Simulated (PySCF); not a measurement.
# C4H6Al2 ((H2Al-mu-CCH)2): what the fields show

```xyz
12

Al    0.2904    1.3375   -0.4125
H    -0.9075    2.3740   -0.3429
H     1.7662    1.6422   -0.9016
C     0.4086    0.3805    1.4316
C     0.7188    0.6072    2.5970
Al   -0.2536   -1.3193    0.4090
H    -1.7264   -1.6386    0.8984
H     0.9594   -2.3361    0.3290
C    -0.3862   -0.3486   -1.4337
C    -0.7242   -0.6580   -2.5720
H     0.9887    0.8064    3.6217
H    -1.0188   -0.9299   -3.5729
```

Geometry: PBE0-D3(BJ)/def2-SVP.

Theory: PBE0/def2-SVPD, SCF density, gas phase (PySCF).

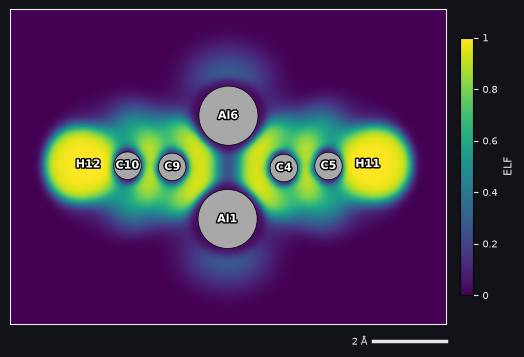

Figure 1. ELF on the plane of atoms Al6, C9 and C10. Grey discs cover the atomic cores.

Q: Describe what can be read from this map.

A: The plane passes through Al, C and H nuclei.
C–C (1.23 Å): the ELF peaks at about 0.85 between the atoms: a multiple bond.
C–Al (2.08 Å): the ELF peaks at about 0.95 between the atoms: a shared but strongly polarised pair.
C–H (1.08 Å): the ELF climbs to about 1 towards the hydrogen, as it does in any bond to H: an ordinary covalent bond to hydrogen.

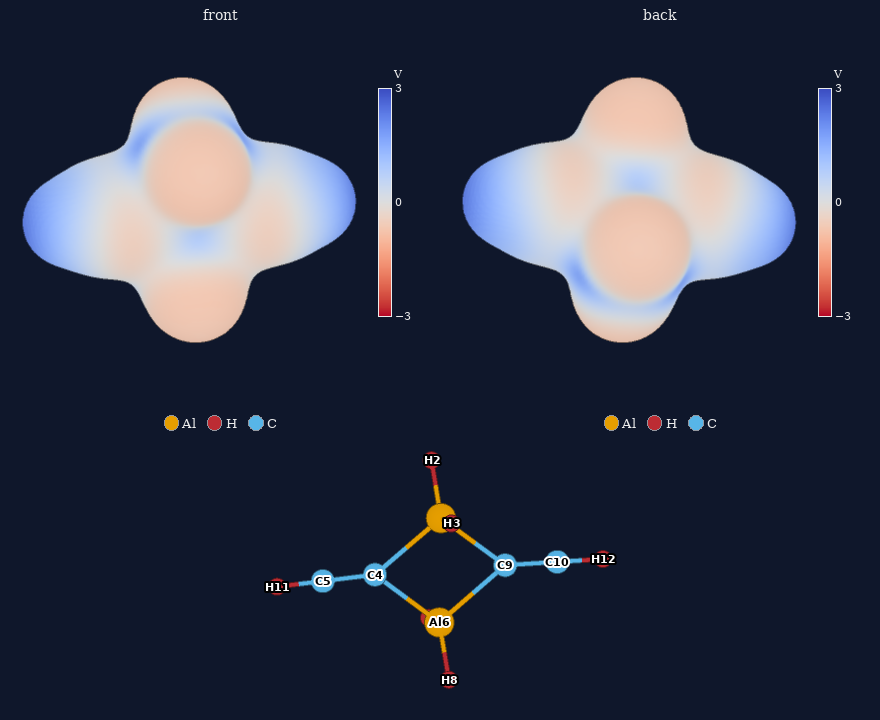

Figure 2. The electrostatic potential painted on the density surface at 0.002 e/bohr³, seen from the front and from behind; the colour scale runs from red (negative) to blue (positive). The bare structure is drawn below in the same view.

Q: Where is the surface potential most negative and most positive?

A: The most negative region (about −0.7 V, or −16 kcal/mol for a unit charge) lies over H2, H3, H7 and H8, the most positive (about +2.2 V, or +51 kcal/mol for a unit charge) over H11 and H12.

Q: How polar is the molecule by this calculation?

A: Its dipole moment is 0.19 D.

Timing: the TDDFT PBE0/def2-SVPD run behind this (12 atoms in its input) took 2 min of wall time on one thread of Arm Neoverse V2, with a peak memory of 0.87 GiB. The host was shared, so the time is rough.
